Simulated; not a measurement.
# Offsets and T(E) for LiH/LiF

Is the second crystal in LiH/LiF a barrier for electrons, for holes, or both? The lead is LiH rock salt(001) and the layer set into it LiF rock salt(001), on a common net of side 2.878 Å (+1.5 % and +0.0 % against typed lattice constants near PBE's). Layer spacings come from each crystal relaxed along the normal on that net, and the joins take the mean spacing. The first steps treat the bulk crystals alone. r2SCAN has lattice constants of its own, so the true strain differs.

Program: an electronic-structure code. Level of theory: r2SCAN DFT, plane waves, PAW files, in the first sound run; inputs show where later runs differ. Results are calculated unless marked as measured.

The structure was built from a prototype and need not be the compound's stable phase.

### Step 1. Starting point

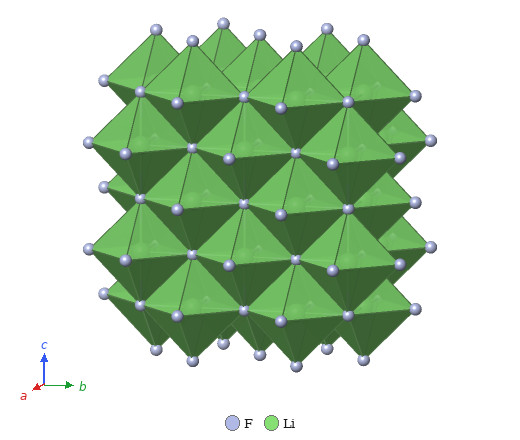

The cell as given, slightly off an axis (fluorine light blue, lithium green). 1×2×2 cells are drawn. This picture shows the conventional cell, with its axes. Some periodic images of atoms are drawn too.

### Step 2. Relaxing along the normal, strain 0, crystal LiF rock salt(001)

The crystal is held to the common net and relaxed along the normal.

File input.yaml:

```yaml
crystal:
  lattice:
    - [2.878, 0.0, 0.0]
    - [0.0, 2.878, 0.0]
    - [0.0, 0.0, 4.0699253572]
  atoms:
    - { symbol: F, position: [0.0, 0.0, 0.0] }
    - { symbol: Li, position: [0.5, 0.5, 0.0] }
    - { symbol: F, position: [0.5, 0.5, 0.5] }
    - { symbol: Li, position: [0.0, 0.0, 0.5] }
kpoints:
  mp_grid: { grid: [8, 8, 6] }
scf:
  occupations: { method: fixed }
  max_iter: 120
hamiltonian:
  xc: r2scan
output: {}
relax:
  f_tol: 0.01
  max_steps: 40
  cell: { fix: [a, b, angles] }
```

Run with:

```sh
> dft run input.yaml --threads 4 --pin off --max-ram 10240MiB --backend cpu --events-out ev --progress --plain --runs-dir out
```

Numbers of over 12 decimals in the logs are rounded to 6 here.

The log of the run:

```text
Engine: dft, x86_64-unknown-linux-gnu
Pseudopotentials: kind: paw
Pseudopotential: F, paw, valence charge 7, recommended cutoff 500 eV (meta_gga), F.paw
Pseudopotential: Li, paw, valence charge 3, recommended cutoff 500 eV (meta_gga), Li.paw
Functional definition: r2SCAN
  parameter k0 = 0.174
  parameter k1 = 0.065
  parameter a1 = 4.9479
  exchange = r2scan_x(k0 = k0, k1 = k1, a1 = a1)
  correlation = r2scan_c
Crystal: 4 atoms, lattice volume = 33.711 Å³
Basis set: ecut = 500 eV, 855 PW (Γ), exchange–correlation on 96×96×120 points (64 copies of the dense FFT grid, shifted against one another)
Bands: 14, of which v1, the nominal top of the filled ones, is band 10 counted from 1 (9 counted from 0)
Symmetry: 32 space group operations
Space group: I4/mmm (ITA 139), of the structure as read, at distance tolerance 3.2e-5 Å
k-points: 60 of 384
Non-local potential: F, projectors of the file, l = 0: 2, l = 1: 2, l = 2: 1
Non-local potential: Li, projectors of the file, l = 0: 3, l = 1: 2, l = 2: 1
PAW form: soft (Blöchl's): semilocal exchange-correlation on the pseudo side does not see the compensation charge
PAW frozen core: F, regenerated for the run's functional (the file was generated under x = pbe(κ = 0.804, μ = 0.219515), c = pbe(β = 0.066725))
PAW one-centre angular grid: F, 302 points (default); XC on 160 Gauss nodes
PAW one-centre angular grid: Li, 302 points (default); XC on 327 of its mesh's 2665 points in the sphere
Initial density: superposition of atomic densities (neutral atoms: chi_scale 0, normalization atom), corrected by the library's trained network
Initial wavefunctions: pseudopotential atomic-orbital guess
Functional: x = r2scan, c = r2scan; τ floored in thin density (d = 2e-4 eV/Å³)
SCF iter   1: F=—  HF=-2036.553525 eV  |F-HF|=—  |Δ(HF+E_count)|=         —  Δρ=7.72e-3  dr2=1.82e-2  dr2_τ=6.32e-2  ethr=1.77e-3  ⟨swp⟩=4.0  Hψ=3844  notcnv=0  defer=94
preconditioner: auto → none  [insulator: Δε(μ)=9.952 eV  Ē_g=21.504 eV  n_scr=6 (ndim 8)  ℏωp=25.6 eV  f_vac=0.000  ε∞_Penn≈2.4]
SCF iter   2: F=—  HF=-2036.638079 eV  |F-HF|=—  |Δ(HF+E_count)|=   8.46e-2  Δρ=4.63e-3  dr2=1.82e-3  dr2_τ=6.44e-4  ethr=9.08e-5  ⟨swp⟩=3.0  Hψ=2062  notcnv=0  defer=109
SCF iter   3: F=—  HF=-2036.637866 eV  |F-HF|=—  |Δ(HF+E_count)|=   2.13e-4  Δρ=1.54e-3  dr2=3.63e-4  dr2_τ=6.17e-5  ethr=9.08e-6  ⟨swp⟩=2.2  Hψ=1334  notcnv=0  defer=117
SCF iter   4: F=—  HF=-2036.637794 eV  |F-HF|=—  |Δ(HF+E_count)|=   7.22e-5  Δρ=5.35e-4  dr2=4.08e-5  dr2_τ=6.74e-6  ethr=1.81e-6  ⟨swp⟩=1.7  Hψ=905  notcnv=0  defer=93
SCF iter   5: F=—  HF=-2036.637787 eV  |F-HF|=—  |Δ(HF+E_count)|=   6.23e-6  Δρ=9.46e-5  dr2=1.03e-6  dr2_τ=2.35e-7  ethr=2.04e-7  ⟨swp⟩=1.0  Hψ=840  notcnv=0
SCF iter   6: F=-2036.637788 eV  HF=-2036.637788 eV  |F-HF|=2.37e-8  |Δ(HF+E_count)|=   1.57e-7  Δρ=1.14e-5  dr2=1.13e-8  dr2_τ=4.43e-9  ethr=5.00e-10  ⟨swp⟩=3.4  Hψ=2347  notcnv=0
SCF 1 converged in 6 iterations: F = -2036.637788 eV  dr2 = 1.13e-8
  greatest PAW one-centre occupation: 0.999 electrons in one spin orbital (limit 2), on the Li atom at site 3 (counted from 0), in its partial waves of l = 0
relax step   1: F+E_penalty+E_count = -2036.63778759 eV  Δ(F+E_penalty+E_count) = +0.000e0 eV  max|allowed force component| = 3.313e-29 eV/Å  Δτ_max = 0.0000 Å  P = -4.057 GPa  Ω = 33.711 Å³  fix = [a, b, alpha, beta, gamma]  reactions: a -4.058, b -4.058 GPa  (6 SCF iters, dr2 threshold 1.00e-7 eV, accepted)
Crystal: 4 atoms, lattice volume = 33.489 Å³
Initial density: handed on by an earlier stage of this run
Initial wavefunctions: those handed on with the density
iter 1 solved again at ethr=2.15e-7 eV; its pass at ethr=3.10e-3 eV (dr2=4.30e-5 eV) is discarded
SCF iter   1: F=—  HF=-2036.642422 eV  |F-HF|=—  |Δ(HF+E_count)|=         —  Δρ=5.43e-4  dr2=5.70e-5  dr2_τ=9.69e-4  ethr=2.15e-7  ⟨swp⟩=2.1  Hψ=4416  notcnv=0  defer=50
automatic band count: iteration 1 solves 13 bands in place of 14: the levels show a gap, and the empty bands left out lie too high to hold charge; the band table lists the bands solved (type scf.n_extra_bands for more)
preconditioner: auto → none  [insulator: Δε(μ)=9.838 eV  Ē_g=20.474 eV  n_scr=6 (ndim 8)  ℏωp=25.7 eV  f_vac=0.000  ε∞_Penn≈2.6]
SCF iter   2: F=—  HF=-2036.643086 eV  |F-HF|=—  |Δ(HF+E_count)|=   6.64e-4  Δρ=2.48e-4  dr2=1.19e-5  dr2_τ=1.43e-6  ethr=2.15e-7  ⟨swp⟩=2.0  Hψ=1501  notcnv=0  defer=59
SCF iter   3: F=—  HF=-2036.643094 eV  |F-HF|=—  |Δ(HF+E_count)|=   8.39e-6  Δρ=1.19e-4  dr2=2.56e-6  dr2_τ=3.24e-7  ethr=5.94e-8  ⟨swp⟩=2.2  Hψ=1330  notcnv=0  defer=59
SCF iter   4: F=-2036.643094 eV  HF=-2036.643094 eV  |F-HF|=7.41e-8  |Δ(HF+E_count)|=   1.70e-8  Δρ=2.47e-5  dr2=5.48e-8  dr2_τ=1.56e-8  ethr=2.00e-9  ⟨swp⟩=2.6  Hψ=2855  notcnv=0
SCF 2 converged in 4 iterations: F = -2036.643094 eV  dr2 = 5.48e-8
relax step   2: F+E_penalty+E_count = -2036.64309424 eV  Δ(F+E_penalty+E_count) = -5.307e-3 eV  max|allowed force component| = 8.098e-30 eV/Å  Δτ_max = 0.0000 Å  P = -3.658 GPa  Ω = 33.489 Å³  energy of the carried Pulay correction = +1.593e-4 eV  fix = [a, b, alpha, beta, gamma]  reactions: a -3.802, b -3.802 GPa  (4 SCF iters, dr2 threshold 4.00e-7 eV, accepted)
Crystal: 4 atoms, lattice volume = 32.401 Å³
Basis set: ecut = 500 eV, 839 PW (Γ), exchange–correlation on 96×96×120 points (64 copies of the dense FFT grid, shifted against one another)
iter 1 solved again at ethr=8.31e-6 eV; its pass at ethr=3.10e-3 eV (dr2=1.66e-3 eV) is discarded
SCF iter   1: F=—  HF=-2036.651863 eV  |F-HF|=—  |Δ(HF+E_count)|=         —  Δρ=3.04e-3  dr2=1.68e-3  dr2_τ=2.46e-2  ethr=8.31e-6  ⟨swp⟩=1.2  Hψ=4632  notcnv=0  defer=54
automatic band count: iteration 1 solves 13 bands in place of 14: the levels show a gap, and the empty bands left out lie too high to hold charge; the band table lists the bands solved (type scf.n_extra_bands for more)
preconditioner: auto → none  [insulator: Δε(μ)=10.126 eV  Ē_g=20.834 eV  n_scr=6 (ndim 8)  ℏωp=26.1 eV  f_vac=0.000  ε∞_Penn≈2.6]
SCF iter   2: F=—  HF=-2036.652710 eV  |F-HF|=—  |Δ(HF+E_count)|=   8.47e-4  Δρ=1.34e-3  dr2=3.33e-4  dr2_τ=4.52e-5  ethr=8.31e-6  ⟨swp⟩=3.0  Hψ=1619  notcnv=0  defer=59
SCF iter   3: F=—  HF=-2036.652898 eV  |F-HF|=—  |Δ(HF+E_count)|=   1.89e-4  Δρ=6.42e-4  dr2=7.79e-5  dr2_τ=9.32e-6  ethr=1.67e-6  ⟨swp⟩=2.9  Hψ=1488  notcnv=0  defer=58
SCF iter   4: F=—  HF=-2036.652910 eV  |F-HF|=—  |Δ(HF+E_count)|=   1.13e-5  Δρ=1.06e-4  dr2=8.25e-7  dr2_τ=1.86e-7  ethr=3.89e-7  ⟨swp⟩=2.4  Hψ=1286  notcnv=0  defer=59
SCF iter   5: F=-2036.652911 eV  HF=-2036.652911 eV  |F-HF|=8.46e-8  |Δ(HF+E_count)|=   1.48e-6  Δρ=3.38e-5  dr2=8.74e-8  dr2_τ=2.51e-8  ethr=2.00e-9  ⟨swp⟩=4.0  Hψ=2693  notcnv=0
SCF 3 converged in 5 iterations: F = -2036.652911 eV  dr2 = 8.74e-8
relax step   3: F+E_penalty+E_count = -2036.65291135 eV  Δ(F+E_penalty+E_count) = -9.817e-3 eV  max|allowed force component| = 2.727e-30 eV/Å  Δτ_max = 0.0000 Å  P = -1.272 GPa  Ω = 32.401 Å³  energy of the carried Pulay correction = +9.663e-4 eV  fix = [a, b, alpha, beta, gamma]  reactions: a -2.421, b -2.421 GPa  (5 SCF iters, dr2 threshold 4.00e-7 eV, accepted)
[...]
relax step   4: F+E_penalty+E_count = -2036.65342941 eV  Δ(F+E_penalty+E_count) = -5.181e-4 eV  max|allowed force component| = 6.748e-31 eV/Å  Δτ_max = 0.0000 Å  P = -1.799 GPa  Ω = 32.613 Å³  energy of the carried Pulay correction = +8.059e-4 eV  fix = [a, b, alpha, beta, gamma]  reactions: a -2.707, b -2.707 GPa  (4 SCF iters, dr2 threshold 4.00e-7 eV, accepted)
[...]
relax step   5: F+E_penalty+E_count = -2036.65244210 eV  Δ(F+E_penalty+E_count) = +9.873e-4 eV  max|allowed force component| = 9.201e-30 eV/Å  Δτ_max = 0.0000 Å  P = -1.771 GPa  Ω = 32.613 Å³  fix = [a, b, alpha, beta, gamma]  reactions: a -2.689, b -2.689 GPa  stress off target by 6.55e-2 GPa on what of the cell is left free  SCF on the basis re-selected at this cell (its energy is not comparable with the rows above)  (6 SCF iters)
[...]
relax step   6: F+E_penalty+E_count = -2036.65243465 eV  Δ(F+E_penalty+E_count) = +7.456e-6 eV  max|allowed force component| = 5.411e-30 eV/Å  Δτ_max = 0.0000 Å  P = -1.803 GPa  Ω = 32.627 Å³  energy of the carried Pulay correction = -1.040e-5 eV  fix = [a, b, alpha, beta, gamma]  reactions: a -2.706, b -2.706 GPa  (3 SCF iters, dr2 threshold 1.07e-8 eV, accepted)
iter 1 solved again at ethr=2.43e-8 eV; its pass at ethr=3.10e-3 eV (dr2=4.86e-6 eV) is discarded
SCF iter   1: F=—  HF=-2036.652443 eV  |F-HF|=—  |Δ(HF+E_count)|=         —  Δρ=7.59e-6  dr2=9.97e-9  dr2_τ=1.51e-9  ethr=2.43e-8  ⟨swp⟩=2.0  Hψ=5670  notcnv=0  defer=110
preconditioner: auto → none  [insulator: Δε(μ)=10.042 eV  Ē_g=21.570 eV  n_scr=6 (ndim 8)  ℏωp=26.0 eV  f_vac=0.000  ε∞_Penn≈2.5]
SCF iter   2: F=—  HF=-2036.652441 eV  |F-HF|=—  |Δ(HF+E_count)|=   1.26e-6  Δρ=2.77e-6  dr2=1.29e-9  dr2_τ=3.24e-10  ethr=4.98e-11  ⟨swp⟩=2.0  Hψ=1302  notcnv=0  defer=74
SCF iter   3: F=—  HF=-2036.652441 eV  |F-HF|=—  |Δ(HF+E_count)|=  5.53e-10  Δρ=1.33e-6  dr2=2.65e-10  dr2_τ=6.99e-11  ethr=6.43e-12  ⟨swp⟩=2.3  Hψ=1181  notcnv=0  defer=74
SCF iter   4: F=—  HF=-2036.652441 eV  |F-HF|=—  |Δ(HF+E_count)|=  3.02e-10  Δρ=5.42e-7  dr2=4.65e-11  dr2_τ=1.00e-11  ethr=1.32e-12  ⟨swp⟩=2.0  Hψ=1391  notcnv=0  defer=74
SCF iter   5: F=-2036.652441 eV  HF=-2036.652441 eV  |F-HF|=2.73e-12  |Δ(HF+E_count)|=  5.87e-11  Δρ=1.14e-7  dr2=2.09e-12  dr2_τ=4.43e-13  ethr=1.00e-12  ⟨swp⟩=3.0  Hψ=2280  notcnv=0
SCF 7 converged in 5 iterations: F = -2036.652441 eV  dr2 = 2.09e-12
relax step   7: F+E_penalty+E_count = -2036.65244140 eV  Δ(F+E_penalty+E_count) = -6.757e-6 eV  max|allowed force component| = 1.366e-29 eV/Å  Δτ_max = 0.0000 Å  P = -1.804 GPa  Ω = 32.627 Å³  fix = [a, b, alpha, beta, gamma]  reactions: a -2.707, b -2.707 GPa  stress off target by 2.48e-3 GPa on what of the cell is left free  SCF on the basis re-selected at this cell (its energy is not comparable with the rows above)  (5 SCF iters)
basis re-selected at this cell: Δ(F+E_penalty+E_count) = -6.757e-6 eV, ΔP = -0.001 GPa vs the last step (what re-selecting the basis moved, of the pressure what is left beyond the Pulay correction that the steps carried, after the strain that the cell walked since its last selection, with what the two solves' SCF thresholds leave and, on support functions, any second-order correction that the steps lacked; it is no m [...]
SCF converged after 5 iterations
Free energy (F): -2036.652441 eV
Harris-Foulkes:  -2036.652441 eV  (|F-HF|=2.73e-12)
Internal energy: -2036.652441 eV  (E = F + TS)
E sigma→0 (E₀):  -2036.652441 eV
Fermi energy:    0.403761 eV
--- Per-component energies (eV) ---
  E_band       = -256.486964
  E_kinetic    = 464.417747
  E_local      = -1285.194452  (includes V_loc(G=0)·N_el)
  E_nonlocal   = 79.277219
  E_hartree    = 451.663632
  E_xc         = -182.139848
  E_vxc        = -266.509702  (∫ρ·V_xc dr)
  E_paw        = -450.098809  (= ΣΔE_a)
  E_vpaw       = -171.198076  (= ΣTr[D̂ρ^β])
  E_aug_tail   = 0.001752  (compensation charges beyond the density's cutoff)
  E_vtau       = 19.391264  (kinetic-family band-sum trace: ∫τ·v_τ [+ j·A + Jᵃ·Aᵃ] dr)
  E_ewald      = -1114.516899
  E_core_change = -0.062783  (= ΣΔE_core)
  E_smearing   = -0.000000  (= −TS)
  E_closure    = 0.000000  (closes the sum)
  Σ components = -2036.652441   (vs F -2036.652441, Δ=0.00e0)
--- Forces (eV/Å), atoms counted from 1 ---
  atom   1  F      0.00000000    -0.00000000     0.00000000
  atom   2  Li     0.00000000    -0.00000000     0.00000000
  atom   3  F      0.00000000    -0.00000000    -0.00000000
  atom   4  Li     0.00000000     0.00000000     0.00000000
  max |Σ_I F_I| component: 2.11e-29 eV/Å
--- Stress (GPa, compression-positive) ---
       -2.707031      -0.000000       0.000000
       -0.000000      -2.707031      -0.000000
        0.000000      -0.000000       0.002483
  P = ⅓ Tr σ = -1.8039 GPa (-18.039 kbar)
--- Relaxed structure (5 steps of the walk, 5 accepted, 2 SCFs on fresh bases) ---
  F+E_penalty+E_count = -2036.65244140 eV   max|allowed force component| = 1.366e-29 eV/Å   (the final SCF, on the basis selected at the relaxed cell)
  cell:  # Å, volume = 32.6267 Å³
    - [2.878, 0, 0]
    - [0, 2.878, 0]
    - [0, 0, 3.939046]
  atoms:
    - { symbol: F, position: [0, 0, 0] }
    - { symbol: Li, position: [0.500000, 0.500000, 0] }
    - { symbol: F, position: [0.500000, 0.500000, 0.5] }
    - { symbol: Li, position: [0, 0, 0.5] }
```

It took 5.7 s on 4 threads of Intel Xeon Platinum 8259CL at 2.50GHz (Skylake/Cascade Lake), shared host; peak memory 0.48 GiB; 20 s of CPU time.

The steps of the relaxation:

| step | energy less that of the first step (eV) | largest force component (eV/Å) | pressure (GPa) | volume (Å³) |
| --- | --- | --- | --- | --- |
| 1 | 0.0000 | 0.0000 | -4.06 | 33.71 |
| 2 | -0.0053 | 0.0000 | -3.66 | 33.49 |
| 3 | -0.0151 | 0.0000 | -1.27 | 32.40 |
| 4 | -0.0156 | 0.0000 | -1.80 | 32.61 |
| 5* | -0.0147 | 0.0000 | -1.77 | 32.61 |
| 6 | -0.0146 | 0.0000 | -1.80 | 32.63 |
| 7* | -0.0147 | 0.0000 | -1.80 | 32.63 |

Relaxation steps marked * repeat the geometry before them on a plane-wave basis chosen anew for their cell, so energy and pressure can jump there.

The run keeps the 32 symmetry operations that it works with, so distortions that break them were not tested.

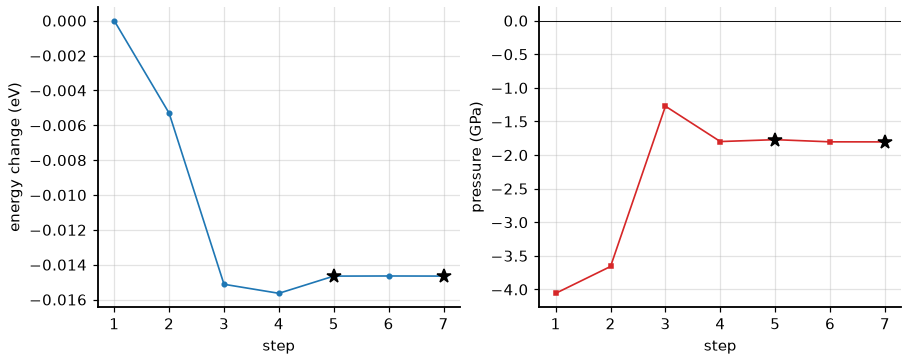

Energy and pressure along the relaxation. Stars mark steps on a basis chosen anew.

| cell as run | before | after | change |
| --- | --- | --- | --- |
| a (Å) | 2.878 | 2.878 | +0.0 % |
| b (Å) | 2.878 | 2.878 | +0.0 % |
| c (Å) | 4.070 | 3.939 | -3.2 % |
| volume (Å³/atom) | 8.43 | 8.16 | -3.2 % |

Final coordinates:

```xyz
4
Lattice="2.8780 0.0000 0.0000 0.0000 2.8780 0.0000 0.0000 0.0000 3.9390" Properties=species:S:1:pos:R:3 pbc="T T T"
F     0.0000    0.0000    0.0000
Li    1.4390    1.4390    0.0000
F     1.4390    1.4390    1.9695
Li    0.0000    0.0000    1.9695
```

This step gave:

| Quantity | Value |
| --- | --- |
| free energy | -2036.6524 eV |
| Fermi energy | 0.4038 eV |
| pressure | -1.804 GPa |

The cell shrank by 3.2 % in volume.

### Step 3. Band edges, strain 0, crystal LiF rock salt(001)

The band edges of this cell are searched, off the mesh as well.

Changes to input.yaml since step 2:

```diff
@@ -4,3 +4,3 @@
     - [0.0, 2.878, 0.0]
-    - [0.0, 0.0, 4.0699253572]
+    - [0.0, 0.0, 3.9390458964]
   atoms:
@@ -12,2 +12,3 @@
   mp_grid: { grid: [8, 8, 6] }
+  band_path: { path: [VBM, CBM], npoints: 24 }
 scf:
@@ -17,6 +18,7 @@
   xc: r2scan
-output: {}
-relax:
-  f_tol: 0.01
-  max_steps: 40
-  cell: { fix: [a, b, angles] }
+output:
+  eigenvalues: true
+checkpoint:
+  write: LiF.run
+  compress: false
+  write_wavefunctions: false
```

The log of the run:

```text
[...]
Crystal: 4 atoms, lattice volume = 32.627 Å³
Basis set: ecut = 500 eV, 839 PW (Γ), exchange–correlation on 96×96×120 points (64 copies of the dense FFT grid, shifted against one another)
Bands: 14, of which v1, the nominal top of the filled ones, is band 10 counted from 1 (9 counted from 0)
Symmetry: 32 space group operations
[...]
k-points: 60 of 384
[...]
SCF iter   1: F=—  HF=-2036.566962 eV  |F-HF|=—  |Δ(HF+E_count)|=         —  Δρ=7.59e-3  dr2=1.67e-2  dr2_τ=6.60e-2  ethr=1.77e-3  ⟨swp⟩=4.1  Hψ=3860  notcnv=0  defer=91
[...]
SCF iter   6: F=-2036.652441 eV  HF=-2036.652441 eV  |F-HF|=3.39e-8  |Δ(HF+E_count)|=   7.76e-8  Δρ=1.56e-5  dr2=1.96e-8  dr2_τ=7.60e-9  ethr=5.00e-10  ⟨swp⟩=3.1  Hψ=3019  notcnv=0
SCF 1 converged in 6 iterations: F = -2036.652441 eV  dr2 = 1.96e-8
[...]
NSCF: frozen V_eff on 40 k-points
[...]
SCF converged after 6 iterations
Free energy (F): -2036.652441 eV
[...]
Internal energy: -2036.652441 eV  (E = F + TS)
E sigma→0 (E₀):  -2036.652441 eV
Fermi energy:    0.403780 eV
[...]
--- Band table (eV; the first three rows and the last of 60) ---
  k-point 0: bands = [... 6 lower, -0.6892, 0.3211, 0.4038, 0.4038, 10.4461, 16.8458, 17.6264, 19.1826]
  k-point 1: bands = [... 6 lower, -0.6185, 0.1556, 0.3281, 0.3281, 10.7513, 16.0490, 17.8978, 19.7053]
  k-point 2: bands = [... 6 lower, -0.4236, -0.3203, 0.1230, 0.1230, 11.6271, 14.5305, 18.7112, 20.6257]
  k-point 59: bands = [... 6 lower, -1.6308, -1.6308, -0.4685, -0.4685, 16.4733, 16.4733, 16.4733, 16.4733]
```

It took 2.1 s on 4 threads; peak memory 0.44 GiB.

This step gave:

```yaml
gap_on_the_k_mesh: 10.04 eV
gap_on_path: 10.04 eV, by band count; negative where bands overlap
edge_places_on_path: 0, 0 1/A along the path
```

Levels at VBM (eV): -3.00, -1.09, -1.09, -0.08, 0.00, 0.00.

The searched edges give 10.0 eV, as on the mesh.

(Continued in part 2 of 6.)

[Logs are printed without paths, hosts, clocks, repeated set-up lines and the standing remarks that a program may print on its own settings, such as how far it seeks lower states.]

[Hosts, paths, dates, database ids (printed as entryN), source tags and the programs' standing remarks are cut or masked in the printed files.]
